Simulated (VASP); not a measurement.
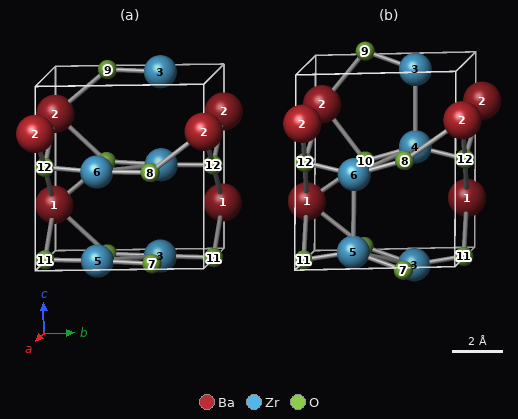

The structure of solid BaZr$_{2}$O$_{3}$ (a generated structure, set up in P1) before (left) and after (right) a relaxation, at one scale.

Style: ball-and-stick. Shown: the cell of the calculation, reduced to other axes, slightly off an axis. Lengths and directions refer to the drawn axes.

The run lets cell and atoms move.

All numbers below come from Kohn-Sham DFT of a periodic cell, PBE, VASP PAW PBE potentials, recommended (VASP 6.6.1).

Input
```
ALGO     = Fast           # electronic algorithm
EDIFF    = 1E-5           # SCF threshold, eV
EDIFFG   = -0.03          # ionic threshold
ENCUT    = 520            # plane-wave cutoff, eV
GGA      = PE             # functional
IBRION   = 2              # ionic algorithm
ISIF     = 3              # what is computed and relaxed
ISMEAR   = 0              # smearing method
ISYM     = 0            
KPAR     = 4            
LASPH    = T              # aspherical terms in the spheres
LCHARG   = F              # write CHGCAR
LREAL    = Auto         
LWAVE    = F              # write WAVECAR
NELM     = 80             # most SCF steps
NSW      = 110            # ionic steps
PREC     = Normal         # precision mode
SIGMA    = 0.15           # smearing width, eV
```

Command:
```bash
cat potpaw_PBE.64/Ba_sv/POTCAR potpaw_PBE.64/Zr_sv/POTCAR potpaw_PBE.64/O/POTCAR > POTCAR
mpirun -np 4 vasp_std > vasp.out
```

> What changed between the two?

The run was cut off at its time limit before the relaxation converged, so the last structure is only a point on the way. Over 45 geometry steps the energy falls by 77.0 meV per atom. Largest force component: 0.91 eV/Å at the start, 0.052 eV/Å at the end. Pressure: −6.43 GPa at the start and 0.01 GPa at the end. Zr4 moves most relative to the cell: 0.46 Å along [−1 0 3]. By element the largest moves are Zr 0.46 Å, O 0.35 Å, Ba 0.29 Å. Cell: a 4.440 → 4.302 Å (−3.1 %), b 6.914 → 6.577 Å (−4.9 %), c 7.631 → 8.086 Å (+6.0 %), α 90.7° → 90.0°, γ 108.4° → 109.1°. Volume −2.7 %. Among the contacts that change: Zr3–Zr4 3.831 → 3.203 Å, Zr5–Zr6 3.695 → 3.210 Å, Ba1–O10 2.829 → 2.987 Å, Ba2–O12 2.807 → 2.963 Å. Bond angles that change, for instance: Ba1–O7–Zr5 139.1° → 110.6°, O9–Zr3–O11 178.4° → 150.3°, Ba2–O10–Zr4 137.8° → 110.4°. The space group stays P1 (No. 1). At step 1 the optimiser overshot: the energy rose above the start, and later steps came back.

Time and hardware: the PBE cell relaxation behind this (12 atoms in its input) was stopped at its time limit after 53 min of wall time on 4 MPI ranks of Intel Xeon 6975P-C (Granite Rapids). The host was shared, so the time is rough.
